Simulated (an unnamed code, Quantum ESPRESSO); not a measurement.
# Band offsets of the InAs/MgSe(110) superlattice, 5 + 5 layers, a = 5.968 Å, part 5 of 7

Wanted: the band alignment of the InAs/MgSe(110) superlattice, 5 + 5 layers, a = 5.968 Å.

Quantum ESPRESSO 7.5; plane-wave DFT, LDA, GBRV ultrasoft pseudopotentials; cross-check by the unnamed code with PAW datasets.

So far. Step 3 (Ground state of bulk InAs): The run needed 8 iterations to bring the estimated error under 1e-07 Ry. Step 4 (Bands along a path of bulk InAs): By band count these two levels touch or overlap: there is no gap, and they are no band edges.

**11. Self-consistent run of the superlattice**

The superlattice gives the step of the mean potential between the two crystals; (110) layers are neutral, so no field builds up.

System of this step: InAs/MgSe(110) superlattice, 5 + 5 layers, a = 5.968 Å. The cell holds 20 atoms: 5 In, 5 As, 5 Mg and 5 Se. Cell: a = 5.968 Å, b = 4.220 Å, c = 21.100 Å, α = 90.0°, β = 90.0°, γ = 90.0°. Regions: InAs, 10 atoms (5 In and 5 As); MgSe, 10 atoms (5 Mg and 5 Se). The structure's axis is c.

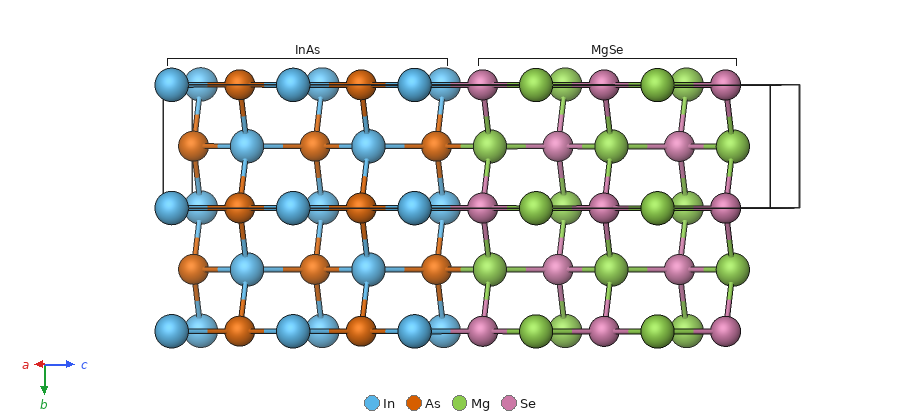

The cell of this step (indium blue, arsenic orange, magnesium green, selenium pink). 1×2×1 cells are drawn. Some periodic images of atoms are drawn too.

Input file ab.in:

```
&control
  prefix = 'ab'
  outdir = './out'
  pseudo_dir = './pseudo'
  calculation = 'scf'
  tprnfor = .true.
/
&system
  ibrav = 0
  nat = 20
  ntyp = 4
  ecutwfc = 40
  ecutrho = 200
  occupations = 'smearing'
  smearing = 'fd'
  degauss = 0.002
/
&electrons
  conv_thr = 1e-07
  mixing_beta = 0.5
  electron_maxstep = 120
/
ATOMIC_SPECIES
  In  114.8180  in_lda_v1.4.uspp.F.UPF
  As  74.9216  as_lda_v1.uspp.F.UPF
  Mg  24.3050  mg_lda_v1.4.uspp.F.UPF
  Se  78.9710  se_lda_v1.uspp.F.UPF
CELL_PARAMETERS angstrom
  5.96800000000000 0.00000000000000 0.00000000000000
  0.00000000000000 4.22001327010000 0.00000000000000
  0.00000000000000 0.00000000000000 21.10006635060000
ATOMIC_POSITIONS crystal
  In  0.000000000000 0.000000000000 0.000000000000
  As  0.250000000000 0.500000000000 0.000000000000
  In  0.500000000000 0.500000000000 0.100000000000
  As  0.750000000000 0.000000000000 0.100000000000
  In  0.000000000000 0.000000000000 0.200000000000
  As  0.250000000000 0.500000000000 0.200000000000
  In  0.500000000000 0.500000000000 0.300000000000
  As  0.750000000000 0.000000000000 0.300000000000
  In  0.000000000000 0.000000000000 0.400000000000
  As  0.250000000000 0.500000000000 0.400000000000
  Mg  0.500000000000 0.500000000000 0.500000000000
  Se  0.750000000000 0.000000000000 0.500000000000
  Mg  0.000000000000 0.000000000000 0.600000000000
  Se  0.250000000000 0.500000000000 0.600000000000
  Mg  0.500000000000 0.500000000000 0.700000000000
  Se  0.750000000000 0.000000000000 0.700000000000
  Mg  0.000000000000 0.000000000000 0.800000000000
  Se  0.250000000000 0.500000000000 0.800000000000
  Mg  0.500000000000 0.500000000000 0.900000000000
  Se  0.750000000000 0.000000000000 0.900000000000
K_POINTS automatic
  6 8 1 0 0 0
```

On the command line:

```bash
> OMP_NUM_THREADS=1 mpirun -n 4 pw.x -nk 2 -in ab.in > ab.out
```

Output:

```text
[banner, memory and clock lines left out]
Program PWSCF v.7.5 starts

          URL

     Message from routine setup:
     using ibrav=0 with symmetry is DISCOURAGED, use correct ibrav instead

     bravais-lattice index     =            0
     lattice parameter (alat)  =      11.2779  a.u.
     unit-cell volume          =    3586.1054 (a.u.)^3
     number of atoms/cell      =           20
     number of atomic types    =            4
     number of electrons       =       170.00
     number of Kohn-Sham states=          102
     kinetic-energy cutoff     =      40.0000  Ry
     charge density cutoff     =     200.0000  Ry
     scf convergence threshold =      1.0E-07
     mixing beta               =       0.5000
     number of iterations used =            8  plain     mixing
     Exchange-correlation= SLA  PZ   NOGX NOGC
                           (   1   1   0   0   0   0   0)

     celldm(1)=  11.277886  celldm(2)=   0.000000  celldm(3)=   0.000000
     celldm(4)=   0.000000  celldm(5)=   0.000000  celldm(6)=   0.000000

     crystal axes: (cart. coord. in units of alat)
               a(1) = (   1.000000   0.000000   0.000000 )
               a(2) = (   0.000000   0.707107   0.000000 )
               a(3) = (   0.000000   0.000000   3.535534 )

     reciprocal axes: (cart. coord. in units 2 pi/alat)
               b(1) = (  1.000000  0.000000  0.000000 )
               b(2) = (  0.000000  1.414214  0.000000 )
               b(3) = (  0.000000  0.000000  0.282843 )

     PseudoPot. # 1 for In read from file:
     ./pseudo/in_lda_v1.4.uspp.F.UPF
     Pseudo is Ultrasoft + core correction, Zval = 13.0
     Generated by new atomic code, or converted to UPF format
     Using radial grid of  889 points,  6 beta functions with:
                l(1) =   0
                l(2) =   0
                l(3) =   1
                l(4) =   1
                l(5) =   2
                l(6) =   2
     Q(r) pseudized with  6 coefficients,  rinner =    1.400   1.400   1.400
                                                       1.400   1.400

     PseudoPot. # 2 for As read from file:
     ./pseudo/as_lda_v1.uspp.F.UPF
     Pseudo is Ultrasoft + core correction, Zval =  5.0
     Generated by new atomic code, or converted to UPF format
     Using radial grid of  875 points,  6 beta functions with:
                l(1) =   0
                l(2) =   0
                l(3) =   1
                l(4) =   1
                l(5) =   2
                l(6) =   2
     Q(r) pseudized with  8 coefficients,  rinner =    1.300   1.300   1.300
                                                       1.300   1.300

     PseudoPot. # 3 for Mg read from file:
     ./pseudo/mg_lda_v1.4.uspp.F.UPF
     Pseudo is Ultrasoft, Zval = 10.0
     Generated by new atomic code, or converted to UPF format
     Using radial grid of  821 points,  7 beta functions with:
                l(1) =   0
                l(2) =   0
                l(3) =   0
                l(4) =   1
                l(5) =   1
                l(6) =   2
                l(7) =   2
     Q(r) pseudized with  8 coefficients,  rinner =    1.200   1.200   1.200
                                                       1.200   1.200

     PseudoPot. # 4 for Se read from file:
     ./pseudo/se_lda_v1.uspp.F.UPF
     Pseudo is Ultrasoft + core correction, Zval =  6.0
     Generated by new atomic code, or converted to UPF format
     Using radial grid of  877 points,  6 beta functions with:
                l(1) =   0
                l(2) =   0
                l(3) =   1
                l(4) =   1
                l(5) =   2
                l(6) =   2
     Q(r) pseudized with  8 coefficients,  rinner =    1.300   1.300   1.300
                                                       1.300   1.300

     atomic species   valence    mass     pseudopotential
     In               13.00   114.81800     In( 1.00)
     As                5.00    74.92160     As( 1.00)
     Mg               10.00    24.30500     Mg( 1.00)
     Se                6.00    78.97100     Se( 1.00)

      2 Sym. Ops. (no inversion) found

   Cartesian axes

     site n.     atom                  positions (alat units)
         1        In     tau(   1) = (   0.0000000   0.0000000   0.0000000  )
         2        As     tau(   2) = (   0.2500000   0.3535534   0.0000000  )
         3        In     tau(   3) = (   0.5000000   0.3535534   0.3535534  )
         4        As     tau(   4) = (   0.7500000   0.0000000   0.3535534  )
         5        In     tau(   5) = (   0.0000000   0.0000000   0.7071068  )
         6        As     tau(   6) = (   0.2500000   0.3535534   0.7071068  )
         7        In     tau(   7) = (   0.5000000   0.3535534   1.0606602  )
         8        As     tau(   8) = (   0.7500000   0.0000000   1.0606602  )
         9        In     tau(   9) = (   0.0000000   0.0000000   1.4142136  )
        10        As     tau(  10) = (   0.2500000   0.3535534   1.4142136  )
        11        Mg     tau(  11) = (   0.5000000   0.3535534   1.7677670  )
        12        Se     tau(  12) = (   0.7500000   0.0000000   1.7677670  )
        13        Mg     tau(  13) = (   0.0000000   0.0000000   2.1213203  )
        14        Se     tau(  14) = (   0.2500000   0.3535534   2.1213203  )
        15        Mg     tau(  15) = (   0.5000000   0.3535534   2.4748737  )
        16        Se     tau(  16) = (   0.7500000   0.0000000   2.4748737  )
        17        Mg     tau(  17) = (   0.0000000   0.0000000   2.8284271  )
        18        Se     tau(  18) = (   0.2500000   0.3535534   2.8284271  )
        19        Mg     tau(  19) = (   0.5000000   0.3535534   3.1819805  )
        20        Se     tau(  20) = (   0.7500000   0.0000000   3.1819805  )

     number of k points=    20  Fermi-Dirac smearing, width (Ry)=  0.0020
                       cart. coord. in units 2pi/alat
        k(    1) = (   0.0000000   0.0000000   0.0000000), wk =   0.0416667
        k(    2) = (   0.0000000   0.1767767   0.0000000), wk =   0.0833333
        k(    3) = (   0.0000000   0.3535534   0.0000000), wk =   0.0833333
        k(    4) = (   0.0000000   0.5303301   0.0000000), wk =   0.0833333
        k(    5) = (   0.0000000  -0.7071068   0.0000000), wk =   0.0416667
        k(    6) = (   0.1666667   0.0000000   0.0000000), wk =   0.0833333
        k(    7) = (   0.1666667   0.1767767   0.0000000), wk =   0.1666667
        k(    8) = (   0.1666667   0.3535534   0.0000000), wk =   0.1666667
        k(    9) = (   0.1666667   0.5303301   0.0000000), wk =   0.1666667
        k(   10) = (   0.1666667  -0.7071068   0.0000000), wk =   0.0833333
[...]
-8.6843  -8.6529  -8.6422  -8.6243  -8.6211  -7.3295  -7.2994  -7.2021
    -7.1748  -7.1099  -4.8906  -4.8326  -4.5612  -4.4736  -4.2932  -0.4750
    -0.3766  -0.2565  -0.2563  -0.2365   0.7784   0.8457   0.9651   1.0536
     1.1690   1.9492   2.1134   2.2024   2.4033   2.4580   2.5398   2.7620
     2.8043   2.8848   2.9001   2.9480   3.0798   3.1952   3.4570   3.5262
     3.7609   3.9110   3.9889   4.1507   4.5404   7.0501   7.5596   7.7798
     8.0808   8.1276   8.3547   8.4211   8.4277   8.4612   8.5133   9.2692
     9.5434   9.5624   9.8083   9.9105   9.9555  10.0838

          k =-0.5000 0.0000 0.0000 ( 15262 PWs)   bands (ev):

   -69.8756 -69.8753 -69.8378 -69.6259 -69.6256 -37.3118 -37.3115 -37.3092
   -37.3087 -37.3085 -37.3082 -37.2725 -37.2721 -37.2715 -37.0685 -37.0682
   -37.0654 -37.0651 -37.0505 -37.0502  -9.1121  -9.1114  -9.0122  -9.0049
    -8.9418  -8.8787  -8.8746  -8.8746  -8.8631  -8.8078  -8.8075  -8.7917
    -8.7862  -8.7842  -8.7778  -8.7726  -8.7478  -8.7334  -8.7249  -8.6981
    -8.6712  -8.6469  -8.6321  -8.6309  -8.6268  -7.5319  -7.4975  -7.4016
    -7.3630  -7.2984  -5.5825  -5.5443  -5.2138  -5.1767  -4.9644  -0.3369
    -0.0524   0.1792   0.6529   1.0891   1.1140   1.2532   1.5246   1.7539
     2.0114   3.1114   3.1472   3.1721   3.2141   3.2425   3.2864   3.3351
     3.3506   3.3663   3.4123   4.0806   4.1261   4.1650   4.1801   4.2104
     4.4130   4.4547   4.4657   4.4860   4.5795   6.7113   6.8988   7.3331
     7.5228   7.8870   7.9976   8.1449   8.2041   8.2487   8.4031   8.6240
     8.8485   9.3267   9.7633   9.8154   9.8658  10.1414

          k =-0.5000 0.1768 0.0000 ( 15304 PWs)   bands (ev):

   -69.8756 -69.8753 -69.8378 -69.6259 -69.6256 -37.3118 -37.3115 -37.3092
   -37.3087 -37.3086 -37.3083 -37.2726 -37.2721 -37.2715 -37.0686 -37.0683
   -37.0654 -37.0651 -37.0505 -37.0502  -9.1071  -9.1061  -9.0123  -9.0044
    -8.9475  -8.9061  -8.8989  -8.8591  -8.8466  -8.8058  -8.8044  -8.7884
    -8.7880  -8.7868  -8.7718  -8.7664  -8.7462  -8.7347  -8.7310  -8.6967
    -8.6742  -8.6441  -8.6349  -8.6314  -8.6290  -7.5033  -7.4695  -7.3735
    -7.3364  -7.2719  -5.4957  -5.4556  -5.1322  -5.0906  -4.8821  -0.2955
    -0.0118   0.2036   0.6947   1.0331   1.1204   1.1901   1.5134   1.5800
     1.7619   2.7248   2.7932   2.8870   2.9411   3.0108   3.1085   3.2593
     3.2726   3.3407   3.3764   3.5089   3.6318   3.7036   3.9178   4.1238
     4.2403   4.4299   4.5491   4.5560   4.5721   7.3982   7.4881   7.8061
     7.8451   8.0863   8.4285   8.5239   8.6052   8.6315   8.7320   9.0148
     9.1352   9.5593   9.7952   9.8184   9.8409   9.8891

          k =-0.5000 0.3536 0.0000 ( 15338 PWs)   bands (ev):

   -69.8756 -69.8753 -69.8378 -69.6259 -69.6256 -37.3117 -37.3114 -37.3091
   -37.3089 -37.3087 -37.3086 -37.2728 -37.2721 -37.2714 -37.0689 -37.0686
   -37.0653 -37.0650 -37.0505 -37.0502  -9.0952  -9.0935  -9.0133  -9.0049
    -8.9645  -8.9436  -8.9339  -8.8507  -8.8330  -8.7975  -8.7969  -8.7937
    -8.7926  -8.7754  -8.7606  -8.7546  -8.7441  -8.7411  -8.7330  -8.6926
    -8.6792  -8.6440  -8.6367  -8.6346  -8.6286  -7.4321  -7.3998  -7.3036
    -7.2705  -7.2059  -5.2657  -5.2198  -4.9159  -4.8607  -4.6628  -0.2413
     0.0126   0.1540   0.5014   0.5747   1.1066   1.1403   1.2244   1.2765
     1.3347   2.2103   2.2390   2.3365   2.4525   2.5334   2.5645   2.7762
     2.8186   3.2676   3.2687   3.3132   3.3536   3.5202   3.5633   3.9726
     4.2058   4.2681   4.3320   4.5479   4.5489   7.5373   7.8488   8.0083
     8.1981   8.2718   8.7412   8.8952   9.0142   9.0548   9.1166   9.5757
     9.6273   9.7442   9.8007   9.9275   9.9740  10.0549

          k =-0.5000 0.5303 0.0000 ( 15316 PWs)   bands (ev):

   -69.8756 -69.8753 -69.8378 -69.6259 -69.6256 -37.3117 -37.3114 -37.3092
   -37.3091 -37.3088 -37.3086 -37.2731 -37.2721 -37.2714 -37.0691 -37.0688
   -37.0653 -37.0650 -37.0504 -37.0501  -9.0840  -9.0808  -9.0133  -9.0081
    -8.9827  -8.9786  -8.9658  -8.8472  -8.8290  -8.7997  -8.7990  -8.7894
    -8.7841  -8.7612  -8.7545  -8.7475  -8.7466  -8.7442  -8.7215  -8.6859
    -8.6805  -8.6528  -8.6394  -8.6277  -8.6247  -7.3577  -7.3271  -7.2306
    -7.2020  -7.1373  -4.9952  -4.9412  -4.6623  -4.5868  -4.4028  -0.3455
    -0.2291  -0.1196  -0.1053  -0.0873   0.8392   0.9103   1.0313   1.1401
     1.2798   1.8119   1.8907   2.0688   2.1922   2.4187   2.5369   2.7607
     2.8134   2.9589   3.0526   3.0682   3.1933   3.4742   3.6307   3.6356
     3.8602   4.1637   4.3175   4.3951   4.5337   6.9532   7.4107   7.9127
     8.4536   8.4626   8.6265   8.8760   9.0075   9.1829   9.2301   9.7014
     9.7275   9.8040   9.8169   9.9598  10.0916  10.1714

          k =-0.5000-0.7071 0.0000 ( 15396 PWs)   bands (ev):

   -69.8756 -69.8753 -69.8378 -69.6259 -69.6256 -37.3117 -37.3114 -37.3093
   -37.3091 -37.3089 -37.3086 -37.2732 -37.2721 -37.2714 -37.0692 -37.0689
   -37.0653 -37.0650 -37.0504 -37.0501  -9.0798  -9.0755  -9.0108  -9.0077
    -8.9987  -8.9867  -8.9824  -8.8463  -8.8290  -8.8023  -8.8017  -8.7865
    -8.7782  -8.7535  -8.7527  -8.7495  -8.7484  -8.7420  -8.7162  -8.6822
    -8.6801  -8.6563  -8.6414  -8.6235  -8.6225  -7.3259  -7.2960  -7.1994
    -7.1727  -7.1080  -4.8660  -4.8074  -4.5416  -4.4544  -4.2778  -0.4968
    -0.4346  -0.3782  -0.3623  -0.2929   0.6750   0.7681   0.9180   1.1097
     1.2448   1.7812   2.0126   2.0552   2.3828   2.3890   2.5834   2.6785
     2.7621   2.8145   2.8900   2.9326   3.2672   3.3182   3.5444   3.5457
     3.8221   3.9817   4.2804   4.4175   4.5559   6.6539   7.2083   7.9022
     8.4443   8.5519   8.6286   8.9311   9.0184   9.3594   9.4548   9.5091
     9.6660   9.6815   9.7002   9.7771   9.9535  10.0685

     the Fermi energy is     5.6306 ev

!    total energy              =   -1706.84259928 Ry
     estimated scf accuracy    <       0.00000002 Ry
     smearing contrib. (-TS)   =      -0.00001383 Ry
     internal energy E=F+TS    =   -1706.84258545 Ry

     The total energy is F=E-TS. E is the sum of the following terms:
     one-electron contribution =    -898.51689975 Ry
     hartree contribution      =     509.60033913 Ry
     xc contribution           =    -570.82896537 Ry
     ewald contribution        =    -747.09705946 Ry

     convergence has been achieved in  29 iterations

     Forces acting on atoms (cartesian axes, Ry/au):

     atom    1 type  1   force =     0.01454274    0.00000000    0.01619245
     atom    2 type  2   force =     0.00328046    0.00000000   -0.01891699
     atom    3 type  1   force =    -0.00552973    0.00000000    0.00035084
     atom    4 type  2   force =    -0.00566951    0.00000000   -0.00347887
     atom    5 type  1   force =     0.00478293    0.00000000   -0.00001704
     atom    6 type  2   force =     0.00051690    0.00000000    0.00000083
     atom    7 type  1   force =    -0.00559435    0.00000000   -0.00034062
     atom    8 type  2   force =    -0.00566829    0.00000000    0.00347874
     atom    9 type  1   force =     0.01457061    0.00000000   -0.01610872
     atom   10 type  2   force =     0.00327812    0.00000000    0.01891155
     atom   11 type  3   force =    -0.00516002    0.00000000   -0.00243508
     atom   12 type  4   force =    -0.00744768    0.00000000    0.01901088
     atom   13 type  3   force =     0.00390956    0.00000000    0.00130567
     atom   14 type  4   force =     0.00066918    0.00000000    0.00277023
     atom   15 type  3   force =    -0.00206498    0.00000000   -0.00004709
     atom   16 type  4   force =    -0.00044080    0.00000000    0.00000628
     atom   17 type  3   force =     0.00393687    0.00000000   -0.00135476
     atom   18 type  4   force =     0.00067326    0.00000000   -0.00275993
     atom   19 type  3   force =    -0.00513220    0.00000000    0.00244985
     atom   20 type  4   force =    -0.00745307    0.00000000   -0.01901823

     Total force =     0.053011     Total SCF correction =     0.000506

     XML data file, charge density, pseudopotentials, collected wavefunctions

```

Hardware: 4 MPI ranks of Arm Neoverse V2, shared host.

Numbers from this step:

- free energy: -23222.7766 eV
- energy at zero smearing: -23222.7765 eV
- Fermi energy: 5.631 eV

Routines nest. By routine:

```tsv
routine	calls
PWSCF	1
electrons	1
c_bands	29
cegterg	310
h_psi	2378
fftw	295662
vloc_psi	2378
calbec	2708
add_vuspsi	2378
h_psi:calbec	2378
s_psi	2378
sum_band	29
cdiaghg	2368
newd	30
```

The run needed 29 iterations to bring the estimated error under 1e-07 Ry; the largest force on any atom, held or free, is 0.56 eV/Å.

**12. Electrostatic potential of the superlattice**

Input file ab.pot.in:

```
&inputpp
  prefix = 'ab'
  outdir = './out'
  filplot = 'ab.pot.dat'
  plot_num = 11
/
```

On the command line:

```bash
> OMP_NUM_THREADS=1 mpirun -n 4 pp.x -in ab.pot.in > ab.pot.out
```

Output:

```text
[banner, memory and clock lines left out]
Program POST-PROC v.7.5 starts

          URL

     ./out/ab.save/

     IMPORTANT: XC functional enforced from input :
     Exchange-correlation= PZ
                           (   1   1   0   0   0   0   0)
     Any further DFT definition will be discarded
     Please, verify this is what you really want

     Calling punch_plot, plot_num =  11
     Writing data to file  ab.pot.dat
     Message from routine chdens:
     namelist plot not found or invalid, exiting
```

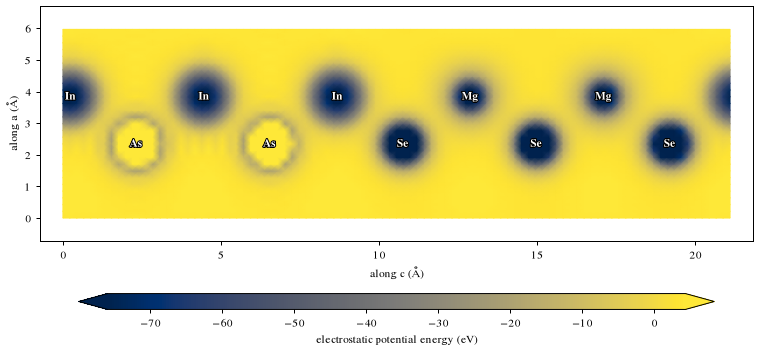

Electrostatic potential energy in the ca plane at fractional y = 0.000, with atoms of In and As and Se and Mg within 0.2 Å of it. With pseudopotentials it is smooth inside the atoms' cores, unlike the true potential. The map starts off the cell's origin, so that atoms lie inside it.

**13. Macroscopic average of the superlattice**

Input file ab.avg.in:

```
1
ab.pot.dat
1.0
200
3
7.9746693228
```

On the command line:

```bash
> OMP_NUM_THREADS=1 average.x < ab.avg.in > ab.avg.out
```

Output:

```text
[banner, memory and clock lines left out]
Program AVERAGE v.7.5 starts

          URL

     Reading header from file  ab.pot.dat
     Reading data from file  ab.pot.dat
     Output written to file avg.dat

[...]
```

Hardware: 1 MPI rank.

This step gave:

```
average.x's running mean in the InAs layers, on the run's own zero                  : 6.818 eV
slope of the running mean in the InAs layers                                        : 3.31e-4 eV/Å
mean potential by an exact Fourier window in the InAs layers, on the run's own zero : 6.818 eV
average.x's running mean in the MgSe layers, on the run's own zero                  : 2.255 eV
slope of the running mean in the MgSe layers                                        : 3.84e-6 eV/Å
mean potential by an exact Fourier window in the MgSe layers, on the run's own zero : 2.255 eV
```

Electrostatic potential energy of an electron; zero at the Fermi level; window 4.2200 Å. Table of potential energy, running mean by z:

```tsv
z (Å)	potential energy, running mean (eV)
0	0.0707
2	1.20
4	1.18
6	1.19
8	1.22
10	-1.01
12	-3.38
14	-3.37
16	-3.38
18	-3.39
20	-1.07
```

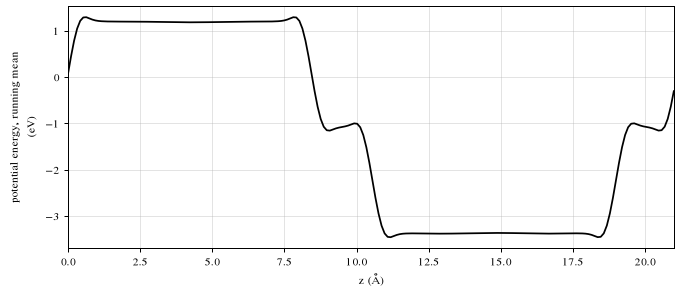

Potential energy, running mean, plotted against z.

(Continued in part 6 of 7.)

[Logs are printed without paths, hosts, clocks, repeated set-up lines and the standing remarks that a program may print on its own settings, such as how far it seeks lower states.]

[Hosts, paths, dates, database ids (printed as entryN), source tags and the programs' standing remarks are cut or masked in the printed files.]

[Maps of the electrostatic potential energy from the unnamed code leave out the sawtooth potential of an applied field or a dipole correction, so their vacuum need not be flat; planar profiles and work functions include it.]
